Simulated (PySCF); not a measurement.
NMR shielding calculation, with input and output: C3H11NO2Si2

C3H11NO2Si2, SMILES C=C[Si@H](O)N[Si@H](C)O, computed with GIAO BHandHLYP/6-31G* NMR shielding, non-relativistic, gas phase (PySCF 2.14.0).

The geometry comes from this level: GFN1-xTB. Figures and captions count atoms from 1; the log counts them from 0 in places.

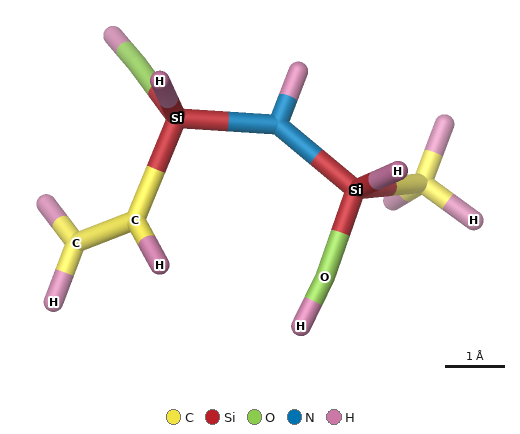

The structure (stick view, seen at a tilt).

## Key numbers

```csv
quantity,value
outcome,converged
total energy,−904.991274 hartree
HOMO,−7.94 eV
LUMO,1.51 eV
dipole moment,1.72 D
"isotropic shielding, C",61.8 to 189.1 ppm
"isotropic shielding, Si",457.6 to 467.1 ppm
"isotropic shielding, O",319.8 to 321.9 ppm
"isotropic shielding, N",217.3 ppm
"isotropic shielding, H",26.3 to 33.1 ppm
hardware,"1 CPU thread, shared host"
wall time,32 s
peak memory,0.82 GiB
```

## The input
```
{"job": {"xc": "BHandHLYP", "basis": "6-31G*", "kind": "nmr", "pop": false}, "charge": 0, "multiplicity": 1}
C      2.460045     1.959125    -0.488699
C      1.145042     1.775438    -0.342276
Si     0.283289     1.229608     1.251458
O      1.361443     0.865219     2.385367
N     -0.738844    -0.143541     0.878844
Si    -1.608109    -0.878535    -0.456875
C     -1.366956    -2.779777    -0.385201
O     -1.089896    -0.315350    -1.863514
H      3.165563     1.794621     0.318272
H      2.910240     2.281497    -1.423225
H      0.544313     1.980552    -1.232328
H     -0.506465     2.305387     1.811415
H      2.043320     0.635833     2.999603
H     -0.965136    -0.627992     1.745461
H     -3.014745    -0.543519    -0.377485
H     -1.922736    -3.303732    -1.170841
H     -0.317956    -3.073443    -0.509291
H     -1.693694    -3.221409     0.561569
H     -0.698523     0.069267    -2.634074
```

The first line tells a small driver script what to run in PySCF; the rest is the geometry in Å.

Run as:
```bash
OMP_NUM_THREADS=1 python <driver script> task.json out
```

## What the program printed
```
coarse grid: 16560 points
cycle   1  E = -904.8699541620  dE =  9.009e-01  |g| = 9.458e-01  |ddm| = 3.797e+00
cycle   2  E = -904.8676235473  dE =  2.331e-03  |g| = 9.771e-01  |ddm| = 1.374e+00
cycle   3  E = -905.0470857993  dE = -1.795e-01  |g| = 6.829e-02  |ddm| = 7.564e-01
cycle   4  E = -905.0478908340  dE = -8.050e-04  |g| = 3.222e-02  |ddm| = 7.688e-02
cycle   5  E = -905.0481465708  dE = -2.557e-04  |g| = 5.489e-03  |ddm| = 3.063e-02
cycle   6  E = -905.0481525978  dE = -6.027e-06  |g| = 2.168e-03  |ddm| = 6.002e-03
final grid: 149976 points
cycle   7  E = -904.9912710788  dE = -9.178e-06  |g| = 3.623e-03  |ddm| = 1.021e-02
cycle   8  E = -904.9912707110  dE =  3.677e-07  |g| = 4.003e-03  |ddm| = 6.683e-03
cycle   9  E = -904.9912742887  dE = -3.578e-06  |g| = 2.821e-04  |ddm| = 3.179e-03
cycle  10  E = -904.9912743060  dE = -1.731e-08  |g| = 1.063e-04  |ddm| = 2.954e-04
cycle  11  E = -904.9912743090  dE = -3.056e-09  |g| = 3.256e-05  |ddm| = 1.277e-04
cycle  12  E = -904.9912743093  dE = -2.399e-10  |g| = 7.084e-06  |ddm| = 3.428e-05
```

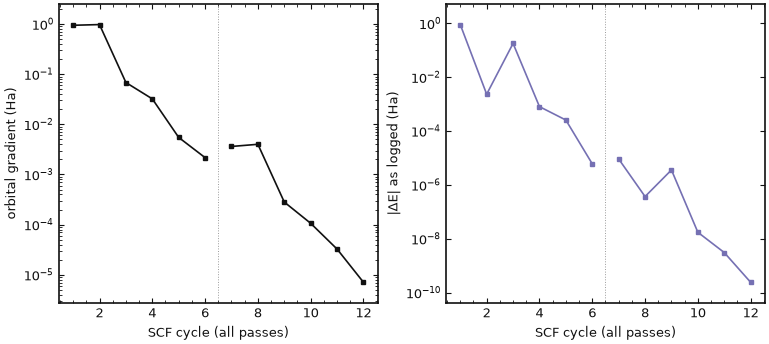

Convergence of the self-consistent field: orbital gradient and size of the energy change against the SCF cycle. The dotted line marks the change from a coarse to the final integration grid. The first 6 cycles use a coarse grid, the final grid takes over at cycle 7, and the field converges after 12 cycles in all.

```
converged SCF energy = -904.9912743093

GIAO shielding tensors (ppm)
atom      isotropic    diamagn.    paramagn.     s11        s22        s33       span
  0 C       66.646     255.376    -188.730    -53.769     74.680    179.027    232.796
  1 C       61.792     258.258    -196.466    -52.868     61.349    176.894    229.763
  2 Si     467.138     879.866    -412.728    445.961    471.559    483.892     37.931
  3 O      321.929     393.365     -71.436    297.430    331.637    336.719     39.289
  4 N      217.335     325.239    -107.905    188.496    225.890    237.618     49.122
  5 Si     457.624     879.369    -421.745    429.001    469.910    473.961     44.960
  6 C      189.089     249.890     -60.801    181.683    184.599    200.985     19.301
  7 O      319.778     395.199     -75.420    299.433    322.477    337.424     37.991
  8 H       26.603      31.591      -4.988     23.287     25.272     31.249      7.962
  9 H       26.510      30.109      -3.600     23.425     25.774     30.329      6.905
 10 H       26.324      33.524      -7.200     23.257     25.292     30.422      7.166
 11 H       27.327      29.823      -2.497     23.357     25.542     33.081      9.724
 12 H       29.198      29.393      -0.194     21.671     22.508     43.415     21.744
 13 H       33.086      31.960       1.126     25.285     32.374     41.599     16.314
 14 H       27.170      29.788      -2.617     23.938     24.558     33.015      9.077
 15 H       32.277      28.607       3.670     28.170     29.609     39.052     10.883
 16 H       32.205      31.997       0.208     28.459     30.643     37.512      9.053
 17 H       32.646      30.105       2.541     28.481     30.917     38.539     10.058
 18 H       29.538      30.816      -1.279     21.615     24.263     42.735     21.120
```

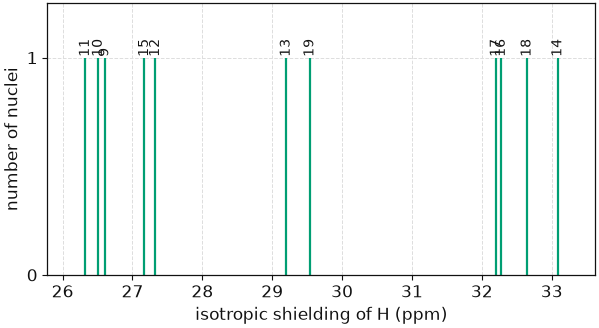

Isotropic shieldings of the hydrogen nuclei in this fixed geometry, labelled by atom number; shielding grows to the right, so chemical shift grows to the left. The least shielded is H11 (26.3 ppm), the most shielded H14 (33.1 ppm).

Hardware used: one thread of Arm Neoverse N1. The machine was shared with other jobs.
